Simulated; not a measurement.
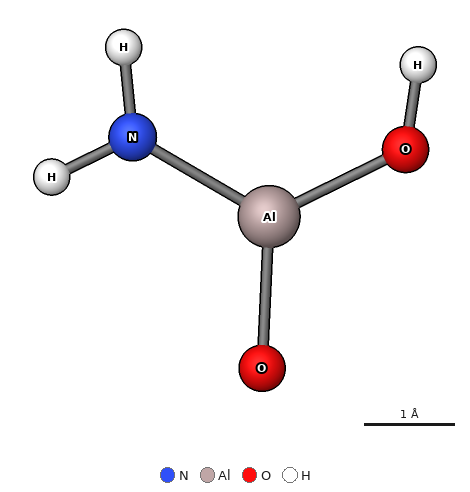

The starting structure (ball-and-stick view, seen on its broad side). Sticks mark near contacts.

## Run report: AlNH3O2, geometry relaxation

System: AlNH3O2, multiplicity 2.
Method: B3LYP/def2-SVP, UKS.

## Log
```
The last accepted step is kept in runs//last_step.txt (removed where the run ends without a failure and the disk answers)
Functional definition: B3LYP
  name "B3LYP"
  parameter a0 = 0.2
  parameter ax = 0.72
  parameter ac = 0.81
  exchange = (1 - a0 - ax)*slater_x + ax*b88_x + a0*exact_x
  correlation = (1 - ac)*vwn_rpa_c + ac*lyp_c
763 factors; integrals over basis functions are off by at most 4.1e-4 eV
mean field evaluation 1: about -12212.1949 eV, gradient 5.7e1 eV
mean field evaluation 2: about -12185.0638 eV, gradient 9.8e1 eV
mean field evaluation 4: about -12224.0209 eV, gradient 1.5e1 eV
mean field evaluation 8: about -12225.0167 eV, gradient 1.6e-1 eV
mean field evaluation 16: about -12225.0265 eV, gradient 3.4e-4 eV
mean field evaluation 32: about -12225.0940 eV, gradient 7.1e-6 eV
mean field -12225.09396804 eV, -449.2639168590 hartree, gradient 9.8e-8 eV, S^2 0.752209; 4 other end points of the search recorded, 0 dependent functions left out
the calculation of the forces begins
reference -12225.09419239 eV, -449.2639251040 hartree; 20, 19 occupied and 55, 56 virtual orbitals, 763 factors
relax step   1: F+E_penalty+E_count = -12225.09396804 eV  Δ(F+E_penalty+E_count) = +0.000e0 eV  max|allowed force component| = 1.264e0 eV/Å  Δτ_max = 0.0000 Å  (190 SCF iters, accepted)
these checks for a lower state are left out or cut short: starts, cluster_reference, orbital_swaps, neighbouring_geometries, increment
763 factors; integrals over basis functions are off by at most 4.3e-4 eV
mean field evaluation 64: about -12225.1403 eV, gradient 7.9e-6 eV
mean field -12225.14028311 eV, -449.2656189066 hartree, gradient 1.2e-7 eV, S^2 0.752286; 0 other end points of the search recorded, 0 dependent functions left out
[... from here on the field's lines of each further geometry are left out, up to the last ...]
relax step   2: F+E_penalty+E_count = -12225.14028311 eV  Δ(F+E_penalty+E_count) = -4.632e-2 eV  max|allowed force component| = 6.819e-1 eV/Å  Δτ_max = 0.0265 Å  (97 SCF iters, accepted)
relax step   3: F+E_penalty+E_count = -12225.16097823 eV  Δ(F+E_penalty+E_count) = -2.070e-2 eV  max|allowed force component| = 9.220e-2 eV/Å  Δτ_max = 0.0405 Å  (60 SCF iters, accepted)
relax step   4: F+E_penalty+E_count = -12225.16205804 eV  Δ(F+E_penalty+E_count) = -1.080e-3 eV  max|allowed force component| = 8.406e-2 eV/Å  Δτ_max = 0.0148 Å  (95 SCF iters, accepted)
relax step   5: F+E_penalty+E_count = -12225.16321171 eV  Δ(F+E_penalty+E_count) = -1.154e-3 eV  max|allowed force component| = 3.113e-1 eV/Å  Δτ_max = 0.0379 Å  (102 SCF iters, accepted)
relax step   6: F+E_penalty+E_count = -12225.16499335 eV  Δ(F+E_penalty+E_count) = -1.782e-3 eV  max|allowed force component| = 2.390e-2 eV/Å  Δτ_max = 0.0352 Å  (58 SCF iters, accepted)
relax step   7: F+E_penalty+E_count = -12225.16897136 eV  Δ(F+E_penalty+E_count) = -3.978e-3 eV  max|allowed force component| = 2.999e-1 eV/Å  Δτ_max = 0.2000 Å  (68 SCF iters, accepted)
relax step   8: F+E_penalty+E_count = -12225.15266755 eV  Δ(F+E_penalty+E_count) = +1.630e-2 eV  max|allowed force component| = 4.453e-1 eV/Å  Δτ_max = 0.1651 Å  (108 SCF iters, rejected (line search))
relax step   9: F+E_penalty+E_count = -12225.16910301 eV  Δ(F+E_penalty+E_count) = -1.317e-4 eV  max|allowed force component| = 1.308e-1 eV/Å  Δτ_max = 0.0824 Å  (60 SCF iters, accepted)
relax step  10: F+E_penalty+E_count = -12225.16629250 eV  Δ(F+E_penalty+E_count) = +2.811e-3 eV  max|allowed force component| = 2.625e-1 eV/Å  Δτ_max = 0.0986 Å  (60 SCF iters, rejected (line search))
relax step  11: F+E_penalty+E_count = -12225.17139650 eV  Δ(F+E_penalty+E_count) = -2.293e-3 eV  max|allowed force component| = 6.391e-2 eV/Å  Δτ_max = 0.0474 Å  (103 SCF iters, accepted)
relax step  12: F+E_penalty+E_count = -12225.17252190 eV  Δ(F+E_penalty+E_count) = -1.125e-3 eV  max|allowed force component| = 5.936e-2 eV/Å  Δτ_max = 0.0500 Å  (101 SCF iters, accepted)
relax step  13: F+E_penalty+E_count = -12225.17253469 eV  Δ(F+E_penalty+E_count) = -1.280e-5 eV  max|allowed force component| = 5.006e-2 eV/Å  Δτ_max = 0.0025 Å  (49 SCF iters, accepted)
relax step  14: F+E_penalty+E_count = -12225.17258372 eV  Δ(F+E_penalty+E_count) = -4.902e-5 eV  max|allowed force component| = 3.499e-2 eV/Å  Δτ_max = 0.0158 Å  (60 SCF iters, accepted)
the calculation of the forces begins
reference -12225.17287590 eV, -449.2668166695 hartree; 20, 19 occupied and 55, 56 virtual orbitals, 763 factors
relax step  15: F+E_penalty+E_count = -12225.17264743 eV  Δ(F+E_penalty+E_count) = -6.371e-5 eV  max|allowed force component| = 7.623e-3 eV/Å  Δτ_max = 0.0076 Å  (55 SCF iters, accepted)
763 factors; integrals over basis functions are off by at most 4.0e-4 eV
mean field evaluation 256: about -12225.1726 eV, gradient 6.5e-2 eV
```

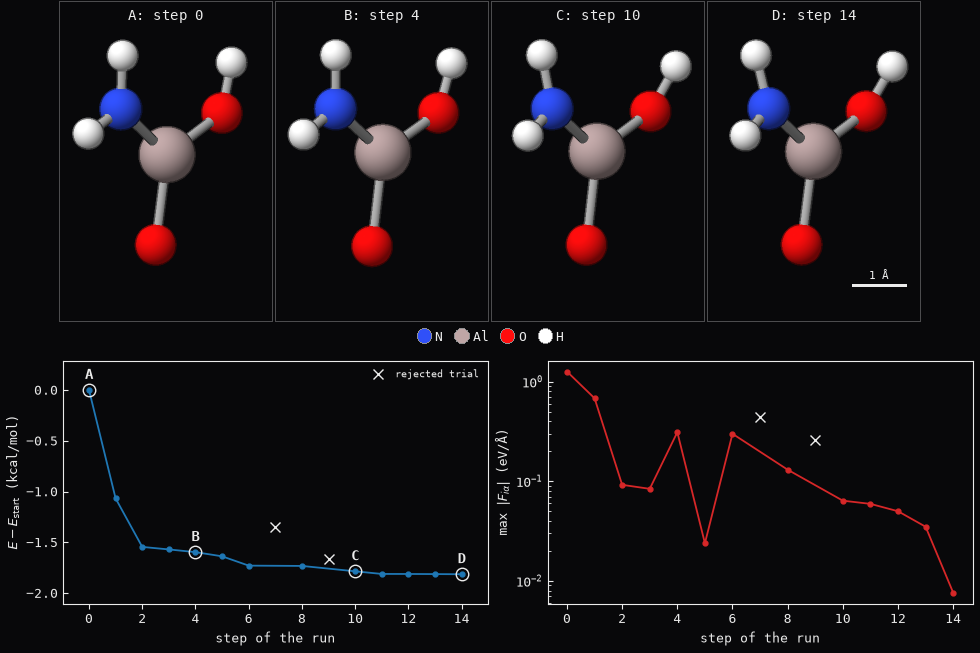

Frames of the relaxation (ball-and-stick view, seen at a tilt) above the curves, on which the letters mark them (the first geometry is step 0 here and step 1 in the log).

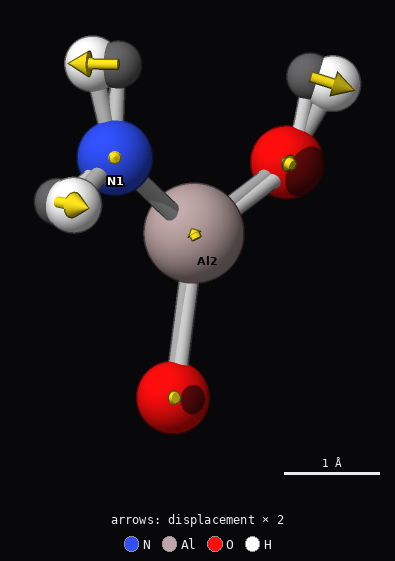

Start (faint) and end (solid) with the displacements as yellow arrows, magnified 2 times (ball-and-stick view, seen at a tilt). The two geometries are laid on each other by the best rigid fit. After 14 geometry steps the energy has fallen by 1.81 kcal/mol. Largest force component: 1.3 eV/Å at the start, 0.0076 eV/Å at the end. The line search rejected the trial steps at points 7, 9 (counted from 0) and went back. The atom that moves furthest after the best rigid fit is H5 (0.28 Å). By element the largest moves are H 0.28 Å, O 0.10 Å, Al 0.07 Å, N 0.05 Å. Distances before and after: Al2–O4 1.692 → 1.750 Å, N1–H5 1.005 → 1.015 Å, N1–Al2 1.760 → 1.768 Å, O3–H7 0.954 → 0.959 Å. Among the angles that change: Al2–O3–H7 124.8° → 130.0°, N1–Al2–O3 123.6° → 126.5°, O3–Al2–O4 118.8° → 116.6°. (Atoms are counted from 1 in the order of the input.)

```
mean field -12225.17264743 eV, -449.2668082734 hartree, gradient 2.3e-6 eV, S^2 0.752741; 5 other end points of the search recorded, 0 dependent functions left out
the calculation of the forces begins
reference -12225.17287590 eV, -449.2668166695 hartree; 20, 19 occupied and 55, 56 virtual orbitals, 763 factors
Total energy: -12225.17287590 eV, -449.2668166695 hartree
Atom 0 at    -0.464809     1.406521     0.192262 Å, force    -0.000632     0.003068     0.001294 eV/Å
Atom 1 at     0.040929    -0.269057    -0.060678 Å, force    -0.001842    -0.007623     0.000814 eV/Å
Atom 2 at     1.560168    -0.793910    -0.596953 Å, force     0.002077    -0.001103     0.000367 eV/Å
Atom 3 at    -1.149643    -1.511420     0.259681 Å, force     0.005216     0.004859    -0.001733 eV/Å
Atom 4 at    -0.037178     2.228381    -0.222736 Å, force     0.001106     0.001520    -0.001096 eV/Å
Atom 5 at    -1.317934     1.669767     0.676507 Å, force    -0.002019    -0.000377     0.000597 eV/Å
Atom 6 at     2.413467    -0.357682    -0.554984 Å, force    -0.003907    -0.000343    -0.000244 eV/Å
Dipole moment:     0.300926     0.696295     0.011585 e Å
```

## Trajectory as extended XYZ (Å, eV, eV/Å), 15 frames, from step=1 to step=15
```
7
Properties=species:S:1:pos:R:3:forces:R:3 step=1 energy=-12225.09397
N    -0.4534    1.3709    0.1590   -0.0357  -0.3277   0.0058
Al    0.0219   -0.3143   -0.0152    1.1980   1.1625  -0.3508
O     1.5694   -0.8061   -0.5009   -0.1824  -0.2712   0.0518
O    -1.1401   -1.4961    0.3242   -1.1580  -1.2644   0.3368
H     0.1328    2.1700   -0.0090    0.2278   0.3660  -0.0645
H    -1.3726    1.6620    0.4477   -0.3567   0.1951   0.1134
H     2.2870   -0.2138   -0.7127    0.3070   0.1396  -0.0924
7
Properties=species:S:1:pos:R:3:forces:R:3 step=2 energy=-12225.14028
N    -0.4595    1.3795    0.1611   -0.0548  -0.0956   0.0155
Al    0.0291   -0.3070   -0.0173    0.6427   0.6819  -0.1873
O     1.5747   -0.8137   -0.5027   -0.0512  -0.0526   0.0149
O    -1.1459   -1.5141    0.3257   -0.5948  -0.6819   0.1725
H     0.1261    2.1882   -0.0067    0.0388   0.0961  -0.0106
H    -1.3853    1.6713    0.4518   -0.0694   0.0750   0.0227
H     2.3058   -0.2315   -0.7188    0.0887  -0.0228  -0.0277
7
Properties=species:S:1:pos:R:3:forces:R:3 step=3 energy=-12225.16098
N    -0.4689    1.3928    0.1642   -0.0001  -0.0394  -0.0006
Al    0.0397   -0.2912   -0.0204    0.0293   0.0922  -0.0074
O     1.5791   -0.8225   -0.5042   -0.0096   0.0858   0.0043
O    -1.1460   -1.5355    0.3253   -0.0105  -0.0455   0.0024
H     0.1096    2.2104   -0.0014   -0.0074  -0.0079   0.0021
H    -1.3977    1.6822    0.4560    0.0097  -0.0021  -0.0030
H     2.3292   -0.2637   -0.7264   -0.0114  -0.0831   0.0022
7
Properties=species:S:1:pos:R:3:forces:R:3 step=4 energy=-12225.16206
N    -0.4719    1.3964    0.1653    0.0044  -0.0096  -0.0014
Al    0.0417   -0.2850   -0.0208   -0.0351  -0.0098   0.0103
O     1.5780   -0.8235   -0.5039   -0.0139   0.0841   0.0057
O    -1.1409   -1.5377    0.3236    0.0384   0.0223  -0.0114
H     0.1040    2.2160    0.0002   -0.0093  -0.0128   0.0026
H    -1.4015    1.6833    0.4573    0.0124  -0.0083  -0.0039
H     2.3355   -0.2769   -0.7285    0.0032  -0.0658  -0.0019
7
Properties=species:S:1:pos:R:3:forces:R:3 step=5 energy=-12225.16321
N    -0.4782    1.3993    0.1666    0.0014  -0.0173   0.0046
Al    0.0412   -0.2793   -0.0227    0.0383   0.0018  -0.0066
O     1.5802   -0.8095   -0.5008   -0.3113  -0.1252   0.0853
O    -1.1421   -1.5325    0.3166    0.0455   0.0147  -0.0150
H     0.0894    2.2216   -0.0118   -0.0041  -0.0044  -0.0036
H    -1.4037    1.6803    0.4758   -0.0018   0.0028  -0.0007
H     2.3582   -0.3073   -0.7306    0.2321   0.1274  -0.0640
7
Properties=species:S:1:pos:R:3:forces:R:3 step=6 energy=-12225.16499
N    -0.4823    1.4062    0.1764    0.0168  -0.0091  -0.0059
Al    0.0435   -0.2689   -0.0230   -0.0186   0.0239   0.0033
O     1.5725   -0.8089   -0.5044    0.0188   0.0004  -0.0130
O    -1.1294   -1.5316    0.3054   -0.0102  -0.0090   0.0035
H     0.0714    2.2320   -0.0285   -0.0126  -0.0086  -0.0016
H    -1.4075    1.6805    0.4921    0.0010   0.0054   0.0060
H     2.3768   -0.3366   -0.7248    0.0047  -0.0030   0.0076
7
Properties=species:S:1:pos:R:3:forces:R:3 step=7 energy=-12225.16897
N    -0.4697    1.3994    0.1880   -0.1016   0.2999   0.0558
Al    0.0380   -0.2736   -0.0402    0.0370  -0.2090  -0.0706
O     1.5676   -0.7968   -0.5543    0.1404   0.1132  -0.0025
O    -1.1636   -1.5215    0.2479    0.0998   0.0910   0.0007
H    -0.0150    2.2199   -0.2085   -0.0558  -0.1191   0.0522
H    -1.3251    1.6816    0.6644    0.1180  -0.0638  -0.0750
H     2.4127   -0.3364   -0.6042   -0.2377  -0.1122   0.0394
7
Properties=species:S:1:pos:R:3:forces:R:3 step=8 energy=-12225.15267 accepted=F
N    -0.4621    1.3918    0.1680    0.2038  -0.3794  -0.0871
Al    0.0315   -0.2921   -0.0486    0.0241  -0.0056   0.0935
O     1.5737   -0.8330   -0.5228    0.3759   0.4453  -0.1016
O    -1.1557   -1.5327    0.3104    0.0006  -0.0099  -0.0383
H     0.0814    2.2049   -0.0753    0.1793   0.2591  -0.1071
H    -1.3572    1.6773    0.5282   -0.3877   0.1036   0.1620
H     2.3334   -0.2436   -0.6668   -0.3961  -0.4130   0.0787
7
Properties=species:S:1:pos:R:3:forces:R:3 step=9 energy=-12225.16910
N    -0.4704    1.4156    0.1966   -0.0872  -0.0900   0.0384
Al    0.0423   -0.2571   -0.0581   -0.0227   0.0494   0.0031
O     1.5449   -0.7789   -0.6315    0.1308  -0.0079   0.0048
O    -1.1199   -1.5179    0.2946   -0.0351  -0.0111  -0.0040
H    -0.0114    2.2457   -0.1603    0.0225   0.0499  -0.0371
H    -1.3640    1.6641    0.6129    0.0503   0.0201   0.0080
H     2.4233   -0.3989   -0.5612   -0.0586  -0.0103  -0.0132
7
Properties=species:S:1:pos:R:3:forces:R:3 step=10 energy=-12225.16629 accepted=F
N    -0.4837    1.4044    0.1908    0.2625   0.2466  -0.1413
Al    0.0613   -0.2587   -0.0492   -0.0856  -0.2284  -0.0344
O     1.5810   -0.8171   -0.5617   -0.0376   0.1404   0.0307
O    -1.1614   -1.4831    0.2355    0.0915   0.0330   0.0065
H    -0.0664    2.2308   -0.2359   -0.0730  -0.1258   0.0845
H    -1.3188    1.6700    0.7003   -0.0823  -0.0307   0.0352
H     2.4330   -0.3737   -0.5867   -0.0756  -0.0351   0.0188
7
Properties=species:S:1:pos:R:3:forces:R:3 step=11 energy=-12225.17140
N    -0.4715    1.4062    0.1850   -0.0400  -0.0060   0.0199
Al    0.0371   -0.2666   -0.0707    0.0527  -0.0471   0.0639
O     1.5608   -0.7970   -0.5925   -0.0117   0.0310  -0.0080
O    -1.1430   -1.5133    0.2785    0.0041   0.0057  -0.0332
H    -0.0172    2.2327   -0.1870    0.0211   0.0466  -0.0356
H    -1.3357    1.6694    0.6505    0.0189  -0.0156  -0.0077
H     2.4145   -0.3588   -0.5708   -0.0451  -0.0147   0.0007
7
Properties=species:S:1:pos:R:3:forces:R:3 step=12 energy=-12225.17252
N    -0.4618    1.4055    0.1950   -0.0241   0.0452   0.0020
Al    0.0416   -0.2690   -0.0638    0.0038  -0.0594   0.0114
O     1.5621   -0.7961   -0.5980   -0.0134   0.0142   0.0045
O    -1.1529   -1.5081    0.2584    0.0227   0.0167  -0.0099
H    -0.0424    2.2268   -0.2297    0.0031   0.0008   0.0031
H    -1.3142    1.6683    0.6818    0.0168  -0.0113  -0.0089
H     2.4128   -0.3547   -0.5505   -0.0089  -0.0062  -0.0021
7
Properties=species:S:1:pos:R:3:forces:R:3 step=13 energy=-12225.17253
N    -0.4628    1.4054    0.1941   -0.0202   0.0501   0.0010
Al    0.0414   -0.2694   -0.0640   -0.0120  -0.0447   0.0154
O     1.5615   -0.7960   -0.5990   -0.0094   0.0105   0.0024
O    -1.1516   -1.5100    0.2581    0.0208   0.0172  -0.0090
H    -0.0418    2.2267   -0.2296    0.0012  -0.0096   0.0050
H    -1.3137    1.6705    0.6826    0.0209  -0.0198  -0.0119
H     2.4120   -0.3547   -0.5492   -0.0013  -0.0036  -0.0029
7
Properties=species:S:1:pos:R:3:forces:R:3 step=14 energy=-12225.17258
N    -0.4651    1.4059    0.1906    0.0038  -0.0109   0.0037
Al    0.0400   -0.2705   -0.0603    0.0235   0.0350  -0.0095
O     1.5590   -0.7932   -0.5998   -0.0001  -0.0055   0.0037
O    -1.1485   -1.5118    0.2630   -0.0226  -0.0250   0.0046
H    -0.0314    2.2279   -0.2177   -0.0051   0.0002  -0.0018
H    -1.3199    1.6692    0.6718   -0.0014   0.0060   0.0011
H     2.4110   -0.3549   -0.5545    0.0019   0.0001  -0.0018
7
Properties=species:S:1:pos:R:3:forces:R:3 step=15 energy=-12225.17265
N    -0.4648    1.4065    0.1923   -0.0006   0.0031   0.0013
Al    0.0409   -0.2691   -0.0607   -0.0018  -0.0076   0.0008
O     1.5602   -0.7939   -0.5970    0.0021  -0.0011   0.0004
O    -1.1496   -1.5114    0.2597    0.0052   0.0049  -0.0017
H    -0.0372    2.2284   -0.2227    0.0011   0.0015  -0.0011
H    -1.3179    1.6698    0.6765   -0.0020  -0.0004   0.0006
H     2.4135   -0.3577   -0.5550   -0.0039  -0.0003  -0.0002
```

The run was set up as follows.

## Input file
```yaml
crystal:
  periodic: [false, false, false]
  atoms:
    - symbol: N
      position_ang: [-0.453400, 1.370900, 0.159000]
    - symbol: Al
      position_ang: [0.021900, -0.314300, -0.015200]
    - symbol: O
      position_ang: [1.569400, -0.806100, -0.500900]
    - symbol: O
      position_ang: [-1.140100, -1.496100, 0.324200]
    - symbol: H
      position_ang: [0.132800, 2.170000, -0.009000]
    - symbol: H
      position_ang: [-1.372600, 1.662000, 0.447700]
    - symbol: H
      position_ang: [2.287000, -0.213800, -0.712700]
basis:
  gaussian:
    orbitals: def2-SVP
magnetization:
  spin_polarized: true
  initial_magnetization: 1
hamiltonian:
  xc: {name: B3LYP}
relax: {}
```

Launched with:
```bash
dft run in.yaml --threads 1 --pin off --max-ram 3480MiB --events-out events.jsonl --progress --plain --runs-dir runs
```

## Summary

```csv
quantity,value
outcome,converged
total energy,−449.266817 hartree
basis functions,75
largest force,0.008 eV/Å
⟨S²⟩,0.753
SCF solution under orbital rotations,stable
dipole moment,3.64 D
hardware,"1 thread of Arm Neoverse V1, 24 GiB of memory available, shared host"
wall time,2 min
peak memory,0.19 GiB
```
